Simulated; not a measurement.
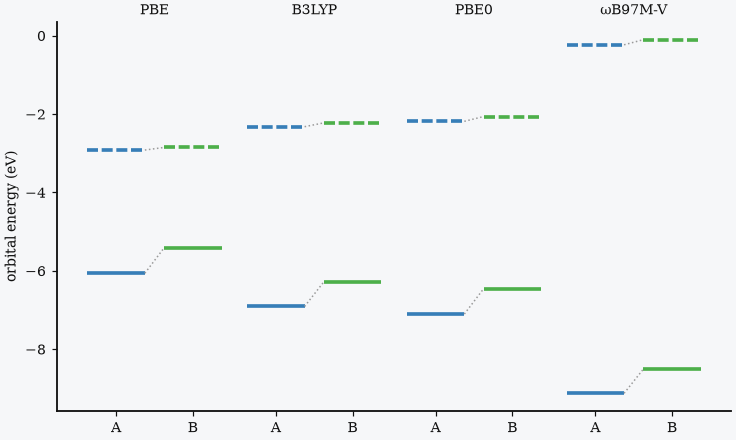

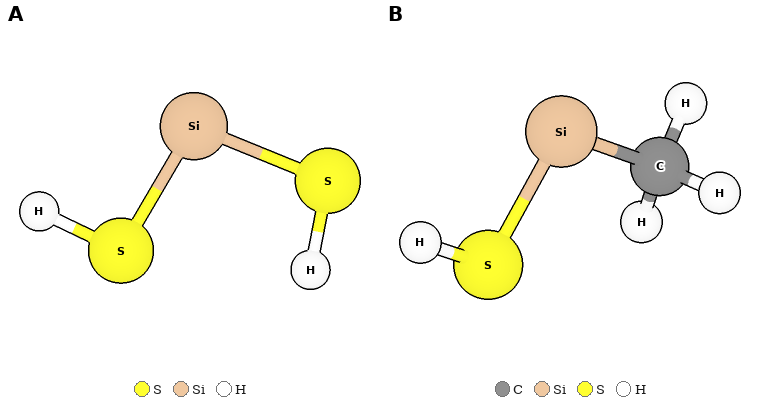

One change: A, SiH₂S₂ (SMILES S[Si]S), becomes B, CH₄SSi (SMILES C[Si]S). SH on Si is replaced by CH₃. HOMO (solid) and LUMO (dashed) computed in def2-TZVPP at PBE0-D4/def2-TZVP geometries, both minima by their frequencies, gas phase.

What does the change do to HOMO and LUMO?

PBE: the HOMO rises by 0.65 eV, the LUMO rises by 0.07 eV, and the separation goes from 3.14 to 2.56 eV. B3LYP: the HOMO rises by 0.63 eV, the LUMO rises by 0.10 eV, and the separation goes from 4.59 to 4.06 eV. PBE0: the HOMO rises by 0.64 eV, the LUMO rises by 0.12 eV, and the separation goes from 4.92 to 4.40 eV. ωB97M-V: the HOMO rises by 0.61 eV, the LUMO rises by 0.13 eV, and the separation goes from 8.89 to 8.41 eV.

Do the functionals agree on the effect?

They agree on the direction for both levels; the HOMO shift lies between 0.61 and 0.65 eV and the LUMO shift between 0.07 and 0.13 eV, while the separations themselves differ by up to 5.8 eV between functionals.
